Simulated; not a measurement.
The compound is TiS2 (1T sheet).

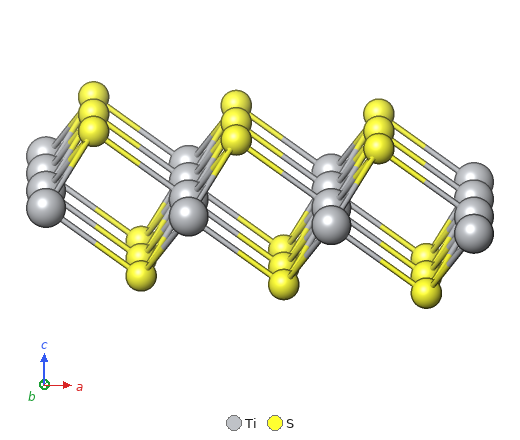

The structure (titanium light grey, sulfur yellow). 3×3×1 cells are drawn. Some periodic images of atoms are drawn too.

The cell holds 3 atoms: 1 Ti and 2 S. Its edges and angles: a = 3.417 Å, b = 3.417 Å, c = 29.382 Å, α = 90.0°, β = 90.0°, γ = 120.0°. Vacuum lies along c.

```
Ti S
1.0
     0.00000    2.41620    2.41620
     2.41620   -2.41620    0.00000
    16.96352   16.96352  -16.96352
Ti S
1 2
Direct
  0.00000 0.00000 0.31977
  0.33333 0.66667 0.36803
  0.66667 0.33333 0.27151
```

The structure was relaxed with PBE. The structure was generated from a model, not taken from a measurement. The runs that relaxed it are not among those shown. The program's search for lower electronic states was switched off, so nothing shows that the state found is the lowest. PAW set soft_2, made with PBE.

A constrained-RPA run (non-magnetic PBE; Ti t2g + anion p, bands v6 to c3, 6×6×1 mesh, medium accuracy) builds 9 functions on bands 7.0 eV wide, with 12.0 electrons in the window. The bare on-site interaction is 16.2 eV and the bare J 0.58 eV.

Q: Estimate U, U′ and J.

On the Ti t2g shell, U = 5.43 eV (34 % of the bare value), U′ = 4.49 eV, J = 0.46 eV.

The parent state is non-magnetic and the interaction static (zero frequency); U depends on the window and the orbitals, so it belongs to this model alone. A window that holds the anion p bands defines a model with explicit ligands; its U belongs to that model and is not the U of DFT+U.

Run time: 69 s on 8 threads of Intel Xeon Platinum 8559C (Emerald Rapids), shared host (SCF and constrained RPA, PBE, TiS2, 3 atoms, k-mesh 9×9×1, cutoff 420 eV, screening k-mesh 6×6×1).

[Paths, hosts, dates, memory and timing lines, banners, echoed tables and standing remarks are left out of the program output.]

[Logs are printed without paths, hosts, clocks, repeated set-up lines and the standing remarks that a program may print on its own settings, such as how far it seeks lower states.]

[Runs of the session that timed out or met a known fault of the program may be left out.]

[Hosts, paths, dates, database ids (printed as entryN), source tags and the programs' standing remarks are cut or masked in the printed files.]
